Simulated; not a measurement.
**Mending a geometry relaxation on Sn2GeO3**

System: Sn2GeO3 (Pmn2₁, 12 atoms in the cell).
Method of run 1: DFT, PBE, plane waves, PAW.

The structure was made by a generator, so it may or may not be a known phase. Text and figures count atoms from 1; the logs count them from 0 in places.

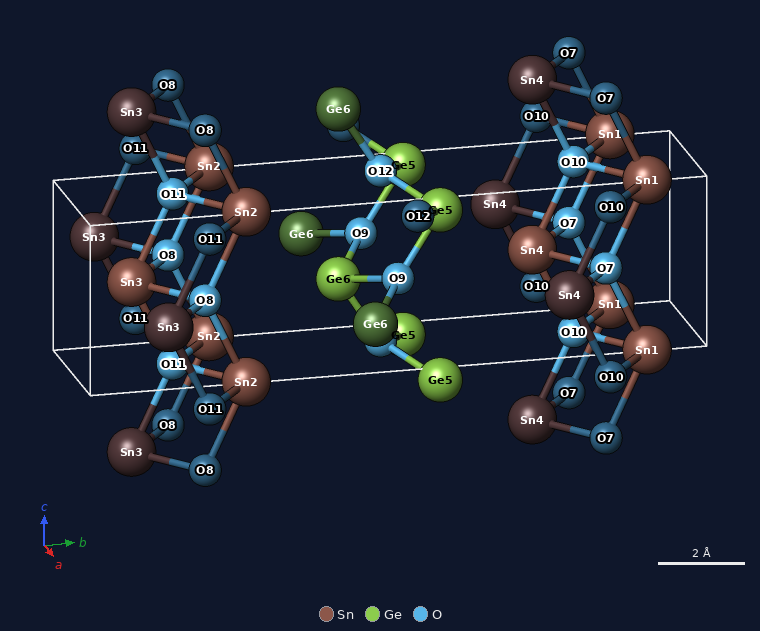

**Figure 1.** The structure as given in the input (ball-and-stick view of the cell of the calculation, seen slightly off an axis; neighbours outside the cell are drawn fainter; atoms are numbered from 1 in the order of the input). An atom can appear more than once, as a periodic image. Near neighbours in the periodic cell (some may lie outside the picture): Sn has 4 O at 2.20 to 2.32 Å; Ge has 3 O at 1.90 to 2.07 Å; O has 4 Sn at 2.20 to 2.32 Å; O has 3 Ge at 1.90 to 2.07 Å.

## Input file, run 1
```yaml
crystal:
  lattic: [[3.497862, 0.0, 0.0], [0.0, 14.8982452, 0.0], [0.0, 0.0, 4.1885671]]
  atoms:
    - { symbol: Sn, position: [0.0, 0.903051, 0.007022] }
    - { symbol: Sn, position: [0.0, 0.252831, 0.007992] }
    - { symbol: Sn, position: [0.5, 0.096949, 0.507022] }
    - { symbol: Sn, position: [0.5, 0.747169, 0.507992] }
    - { symbol: Ge, position: [0.0, 0.567653, 0.927375] }
    - { symbol: Ge, position: [0.5, 0.432347, 0.427375] }
    - { symbol: O, position: [0.0, 0.836553, 0.507043] }
    - { symbol: O, position: [0.0, 0.186219, 0.506667] }
    - { symbol: O, position: [0.0, 0.499221, 0.543854] }
    - { symbol: O, position: [0.5, 0.813781, 0.006667] }
    - { symbol: O, position: [0.5, 0.163447, 0.007043] }
    - { symbol: O, position: [0.5, 0.500779, 0.043854] }
basis:
  ecutwfc: 420
kpoints:
  mp_grid: { grid: [8, 2, 8] }
hamiltonian:
  xc: pbe
scf:
  occupations: { method: fixed }
  max_iter: 75
output:
  forces: true
  eigenvalues: true
  stress: true
relax:
  adjacent_minimum: "off"
  f_tol: 0.001
  max_steps: 60
  cell: { stress_tol: 0.01 }
```

Command:
```bash
dft run input.yaml --threads 4 --pin off --max-ram 8192MiB --backend cpu --events-out ev --progress --plain --runs-dir out
```

Hardware: 4 threads of Intel Xeon (Sapphire Rapids), 32 GiB of memory available, shared host.

## Output (run 1)
```
Error: YAML parse error: error: line 2 column 3: unknown field `lattic`, expected one of checkpoint, saddle_side, structure_sha256, lattice, periodic, space_group, setting, atoms, reduce_to_primitive, conventional_axes, supercell, defects, symmetry, host
 --> <input>:2:3
  |
1 | crystal:
2 |   lattic: [[3.497862, 0.0, 0.0], [0.0, 14.8982452, 0.0], [0.0, 0.0,…
  |   ^ unknown field `lattic`, expected one of checkpoint, saddle_side, structure_sha256, lattice, periodic, space_group, setting, atoms, reduce_to_primitive, conventional_axes, supercell, defects, symmetry, host
3 |   atoms:
4 |     - { symbol: Sn, position: [0.0, 0.903051, 0.007022] }
  |
```

> Diagnose this run and give a change of the input that cures it.

A setting was made wrong on purpose: a misspelt key (`crystal.lattice`). The program refused the input: “YAML parse error: error: line 2 column 3: unknown field `lattic`, expected one of checkpoint, saddle_side, structure_sha256, lattice, periodic, space_group, setting, atoms, reduce_to_primitive, conventional_axes, supercell, defects, symmetry, host --> <input>:2:3 | 1 | crystal: 2 | lattic: [[3.497862, 0.0, 0.0], [0.0, …”

A run of the same system that converges differs from this input as follows (lines with − go, lines with + come):
```diff
-  lattic: [[3.497862, 0.0, 0.0], [0.0, 14.8982452, 0.0], [0.0, 0.0, 4.1885671]]
+  lattice:
+    - [3.497862, 0.0, 0.0]
+    - [0.0, 14.8982452, 0.0]
+    - [0.0, 0.0, 4.1885671]
-  max_iter: 75
```

## Output, shortened to warnings, some set-up lines, iterations and results (run 2)
```
Basis set: ecut = 420 eV, 4231 PW (Γ), exchange–correlation on 48×200×60 points (8 copies of the dense FFT grid, shifted against one another)
Symmetry: 4 space group operations
k-points: 50 of 128 (time reversal used)
Initial density: superposition of atomic densities (neutral atoms: chi_scale 0, normalization atom), corrected by the library's trained network
[...]
SCF iter   1: F=—  HF=-36090.894725 eV  |F-HF|=—  |Δ(HF+E_count)|=         —  Δρ=2.08e-3  dr2=3.19e-2  ethr=1.77e-3  ⟨swp⟩=5.0  Hψ=12675  notcnv=0  defer=453
SCF iter   2: F=—  HF=-36090.890738 eV  |F-HF|=—  |Δ(HF+E_count)|=   3.99e-3  Δρ=1.13e-3  dr2=2.71e-3  ethr=2.66e-5  ⟨swp⟩=2.8  Hψ=5754  notcnv=0  defer=499
SCF iter   3: F=—  HF=-36090.891332 eV  |F-HF|=—  |Δ(HF+E_count)|=   5.94e-4  Δρ=6.73e-4  dr2=9.21e-4  ethr=2.26e-6  ⟨swp⟩=2.0  Hψ=6428  notcnv=0  defer=500
SCF iter   4: F=—  HF=-36090.891493 eV  |F-HF|=—  |Δ(HF+E_count)|=   1.61e-4  Δρ=2.74e-4  dr2=1.47e-4  ethr=7.67e-7  ⟨swp⟩=2.0  Hψ=4531  notcnv=0  defer=487
SCF iter   5: F=—  HF=-36090.891600 eV  |F-HF|=—  |Δ(HF+E_count)|=   1.07e-4  Δρ=1.01e-4  dr2=2.25e-5  ethr=1.23e-7  ⟨swp⟩=2.0  Hψ=4479  notcnv=0  defer=305
[... 64 lines ...]
SCF iter   5: F=—  HF=-36090.891748 eV  |F-HF|=—  |Δ(HF+E_count)|=   6.89e-9  Δρ=1.65e-7  dr2=2.84e-11  ethr=1.00e-12  ⟨swp⟩=2.2  Hψ=4098  notcnv=0  defer=461
SCF iter   6: F=—  HF=-36090.891748 eV  |F-HF|=—  |Δ(HF+E_count)|=  1.46e-11  Δρ=8.45e-8  dr2=9.89e-12  ethr=1.00e-12  ⟨swp⟩=13.2  Hψ=20976  notcnv=0
SCF iter   7: F=-36090.891748 eV  HF=-36090.891748 eV  |F-HF|=1.46e-11  |Δ(HF+E_count)|=  1.46e-11  Δρ=2.81e-8  dr2=1.53e-12  ethr=1.00e-12  ⟨swp⟩=6.0  Hψ=14339  notcnv=0
SCF 8 converged in 7 iterations: F = -36090.891748 eV  dr2 = 1.53e-12
relax step   8: F+E_penalty+E_count = -36090.89174785 eV  Δ(F+E_penalty+E_count) = -2.285e-4 eV  max|allowed force component| = 1.366e-4 eV/Å  Δτ_max = 0.0000 Å  P = +0.001 …
basis re-selected at this cell: Δ(F+E_penalty+E_count) = -2.285e-4 eV, ΔP = +0.000 GPa vs the last step (what re-selecting the basis moved, of the pressure what is left beyond the Pulay correction that the steps carried, after the strain that the cell walked since its last selection, with what the …
SCF converged after 7 iterations
Free energy (F): -36090.891748 eV
Harris-Foulkes:  -36090.891748 eV  (|F-HF|=1.46e-11)
Internal energy: -36090.891748 eV  (E = F + TS)
E sigma→0 (E₀):  -36090.891748 eV
Fermi energy:    7.946519 eV
--- Per-component energies (eV) ---
  E_band       = -814.828477
  E_kinetic    = 2011.606900
  E_local      = -11961.313894  (includes V_loc(G=0)·N_el)
  E_nonlocal   = 990.959885
  E_hartree    = 5731.430364
  E_xc         = -2121.888679
  E_vxc        = -1074.466284  (∫ρ·V_xc dr)
  E_paw        = -21524.573720  (= ΣΔE_a)
  E_vpaw       = -2244.490749  (= ΣTr[D̂ρ^β])
  E_aug_tail   = 0.014906  (compensation charges beyond the density's cutoff)
  E_ewald      = -9217.127510
  E_smearing   = -0.000000  (= −TS)
  E_closure    = 0.000000  (closes the sum)
  Σ components = -36090.891748   (vs F -36090.891748, Δ=0.00e0)
--- Forces (eV/Å), atoms counted from 1 ---
  atom   1  Sn     0.00000000    -0.00004947     0.00004938
  atom   2  Sn    -0.00000000    -0.00002907    -0.00001245
  atom   3  Sn     0.00000000     0.00004947     0.00004938
  atom   4  Sn    -0.00000000     0.00002907    -0.00001245
  atom   5  Ge    -0.00000000     0.00012692     0.00013658
  atom   6  Ge    -0.00000000    -0.00012692     0.00013658
  atom   7  O      0.00000000     0.00009290    -0.00004211
  atom   8  O     -0.00000000     0.00011755    -0.00002839
  atom   9  O      0.00000000    -0.00010974    -0.00010315
  atom  10  O     -0.00000000    -0.00011755    -0.00002839
  atom  11  O      0.00000000    -0.00009290    -0.00004211
  atom  12  O      0.00000000     0.00010974    -0.00010315
  max |Σ_I F_I| component: 2.82e-7 eV/Å
--- Stress (GPa, compression-positive) ---
       -0.004976      -0.000000       0.000000
       -0.000000       0.002054      -0.000000
        0.000000      -0.000000       0.004916
  P = ⅓ Tr σ = 0.0007 GPa (0.007 kbar)
--- Relaxed structure (7 steps of the walk, 6 accepted, 1 SCFs on fresh bases) ---
[...]
```

## The two runs side by side

```tsv
quantity	run 1	run 2
outcome	refused	converged
free energy per atom (eV)	–	−3007.5743
gap on the mesh (eV)	–	0.96
pressure (GPa)	–	0.00
volume per atom (Å³)	–	18.19
largest force (eV/Å)	–	0.000
SCF iterations	–	58
irreducible k-points	–	50
```
